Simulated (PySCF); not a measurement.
NMR shielding calculation of C4H5F4N

The run: NMR shielding calculation of C4H5F4N. Method and program: GIAO PBE0/pcSseg-1 NMR shielding, non-relativistic, gas phase (PySCF 2.14.0).

The geometry comes from this level: GFN2-xTB. Figures and captions count atoms from 1; the log counts them from 0 in places.

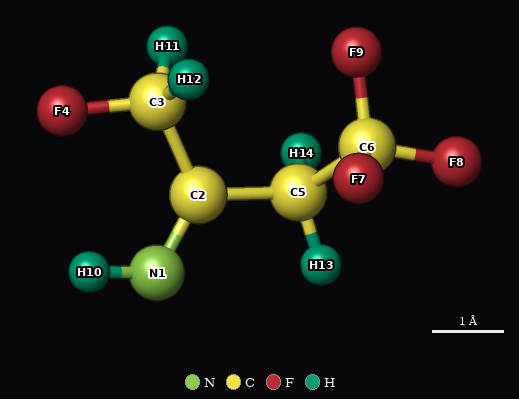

Fig. 1: The structure (ball-and-stick view, seen at a tilt; atoms are numbered from 1 in the order of the input).

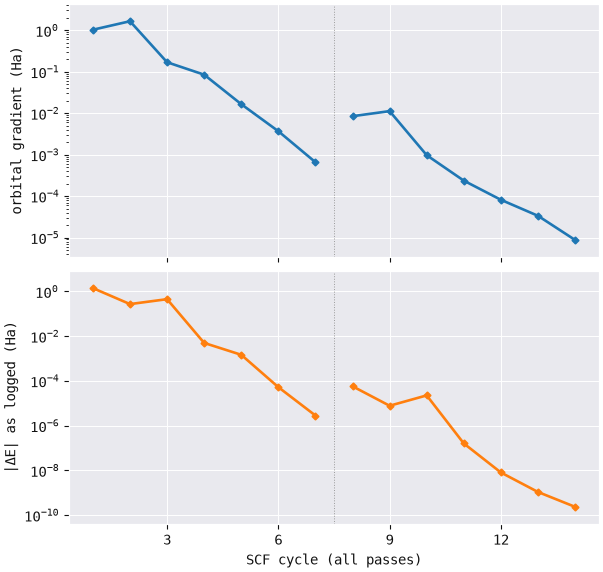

Fig. 2: Convergence of the self-consistent field: orbital gradient and size of the energy change against the SCF cycle. The dotted line marks the change from a coarse to the final integration grid. The first 7 cycles use a coarse grid, the final grid takes over at cycle 8, and the field converges after 14 cycles in all.

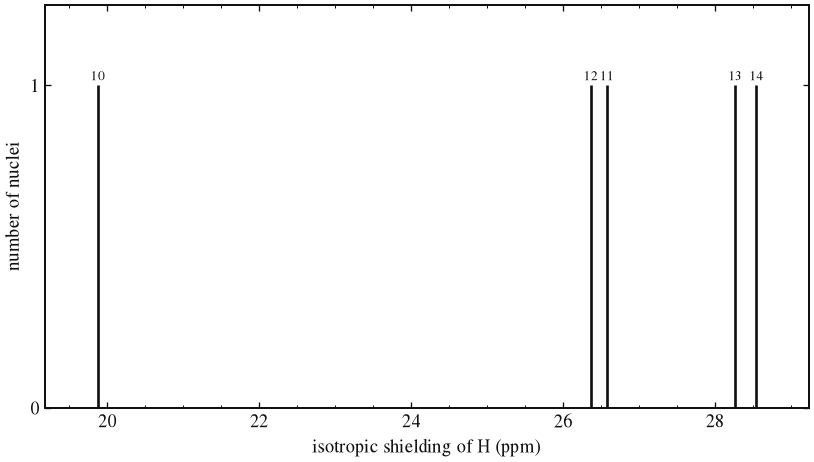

Fig. 3: Isotropic shieldings of the hydrogen nuclei in this fixed geometry, labelled by atom number; shielding grows to the right, so chemical shift grows to the left. The least shielded is H10 (19.9 ppm), the most shielded H14 (28.5 ppm).

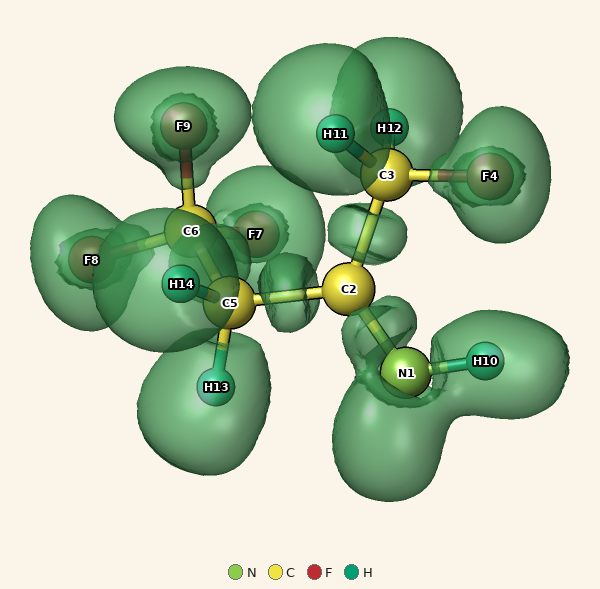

Fig. 4: Isosurface of the ELF at 0.75 (green), seen at an oblique angle. Core shells and regions of very low density are left out. Values along the shortest contacts: C–N (1.25 Å): the ELF peaks at about 0.90 between the atoms; a double or triple bond.

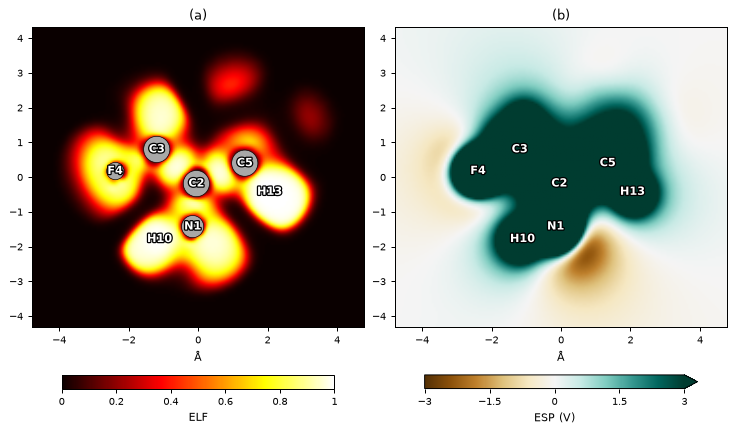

Fig. 5: (a) electron localisation function; (b) electrostatic potential on the plane of atoms C2, C5 and H13. Grey discs, where drawn, cover atomic cores. Atoms in the plane: N, C, F and H. C–N (1.25 Å): the ELF peaks at about 0.90 between the atoms; a multiple bond by its length, whose ELF region spreads away from the axis. C–H (1.09 Å): the ELF climbs to about 1 towards the hydrogen (a covalent bond by its length).

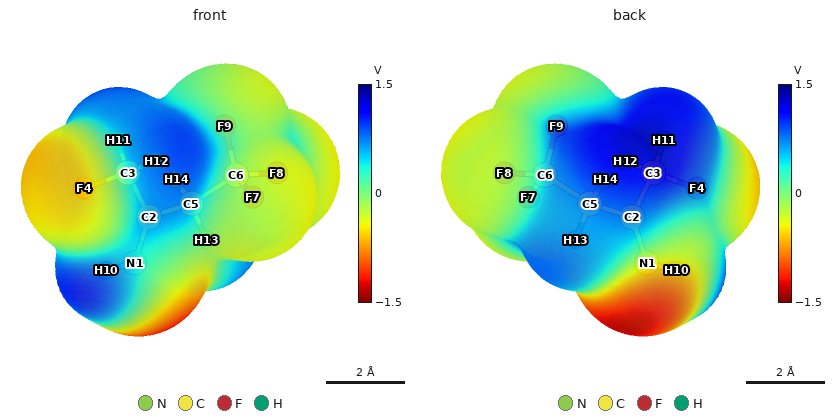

Fig. 6: The molecular electrostatic potential painted on the density surface at 0.001 e/bohr³, seen at a tilt and from behind; the colour scale runs from red (negative) to blue (positive). A positive charge is drawn to the negative regions and a negative charge to the positive ones.

The input and output of the run follow.

**The input**
```
{"job": {"kind": "nmr", "xc": "PBE0", "basis": "pcSseg-1"}, "charge": 0, "multiplicity": 1}
N      0.406873     1.957380    -0.571989
C      0.420418     0.747075    -0.255743
C      1.362834     0.093668     0.732876
F      2.360810     0.968750     1.073388
C     -0.579567    -0.164701    -0.928261
C     -1.400233    -0.980839     0.052055
F     -1.897608    -0.245965     1.053851
F     -2.439286    -1.571313    -0.550313
F     -0.688302    -1.968001     0.626970
H      1.105906     2.538924    -0.115189
H      1.837743    -0.798032     0.310447
H      0.838211    -0.170112     1.658577
H     -1.260350     0.455956    -1.513832
H     -0.068125    -0.863264    -1.595002
```

The first line tells a small driver script what to run in PySCF; the rest is the geometry in Å.

Launch command:
```bash
OMP_NUM_THREADS=1 python <driver script> task.json out
```

**The program's output**
```
coarse grid: 12856 points
cycle   1  E = -608.6181872884  dE =  1.394e+00  |g| = 1.029e+00  |ddm| = 3.290e+00
cycle   2  E = -608.3487624826  dE =  2.694e-01  |g| = 1.649e+00  |ddm| = 1.741e+00
cycle   3  E = -608.7961089230  dE = -4.473e-01  |g| = 1.692e-01  |ddm| = 1.200e+00
cycle   4  E = -608.8010483707  dE = -4.939e-03  |g| = 8.479e-02  |ddm| = 1.772e-01
cycle   5  E = -608.8025033236  dE = -1.455e-03  |g| = 1.648e-02  |ddm| = 7.517e-02
cycle   6  E = -608.8025553952  dE = -5.207e-05  |g| = 3.671e-03  |ddm| = 1.575e-02
cycle   7  E = -608.8025582017  dE = -2.806e-06  |g| = 6.571e-04  |ddm| = 3.425e-03
final grid: 129104 points
cycle   8  E = -608.8795159813  dE = -5.702e-05  |g| = 8.450e-03  |ddm| = 2.933e-02
cycle   9  E = -608.8795083107  dE =  7.671e-06  |g| = 1.120e-02  |ddm| = 1.487e-02
cycle  10  E = -608.8795305932  dE = -2.228e-05  |g| = 9.699e-04  |ddm| = 7.630e-03
cycle  11  E = -608.8795307519  dE = -1.587e-07  |g| = 2.359e-04  |ddm| = 9.062e-04
cycle  12  E = -608.8795307598  dE = -7.957e-09  |g| = 8.142e-05  |ddm| = 2.008e-04
cycle  13  E = -608.8795307609  dE = -1.070e-09  |g| = 3.346e-05  |ddm| = 9.105e-05
cycle  14  E = -608.8795307611  dE = -2.319e-10  |g| = 8.756e-06  |ddm| = 3.020e-05
converged SCF energy = -608.8795307611

GIAO shielding tensors (ppm)
atom      isotropic    diamagn.    paramagn.     s11        s22        s33       span
  0 N      -85.430     319.295    -404.725   -419.849    -99.232    262.789    682.637
  1 C       15.437     253.653    -238.216   -100.570     25.236    121.644    222.214
  2 C      100.689     246.468    -145.779     73.809     77.763    150.494     76.685
  3 F      434.859     469.290     -34.431    408.274    432.763    463.540     55.266
  4 C      138.071     251.468    -113.397    118.650    137.969    157.595     38.945
  5 C       52.363     242.231    -189.868     50.430     52.344     54.314      3.884
  6 F      253.698     475.332    -221.635    167.609    257.904    335.580    167.971
  7 F      245.941     469.786    -223.845    161.674    240.817    335.333    173.659
  8 F      245.567     475.649    -230.081    156.760    242.972    336.969    180.209
  9 H       19.874      31.783     -11.909     11.042     22.169     26.411     15.369
 10 H       26.578      29.159      -2.580     21.776     27.106     30.854      9.078
 11 H       26.364      29.344      -2.979     21.432     25.937     31.724     10.292
 12 H       28.270      29.832      -1.562     24.450     28.025     32.333      7.882
 13 H       28.546      29.548      -1.002     26.290     27.430     31.919      5.629
```

**Summary**

| quantity | value |
| --- | --- |
| outcome | converged |
| total energy | −608.879531 hartree |
| HOMO | −8.04 eV |
| LUMO | −0.58 eV |
| dipole moment | 1.49 D |
| isotropic shielding, N | −85.4 ppm |
| isotropic shielding, C | 15.4 to 138.1 ppm |
| isotropic shielding, F | 245.6 to 434.9 ppm |
| isotropic shielding, H | 19.9 to 28.5 ppm |
| hardware | 1 CPU thread, shared host |
| wall time | 35 s |
| peak memory | 0.8 GiB |

Hardware used: one thread of Arm Neoverse V1. The machine was shared with other jobs.
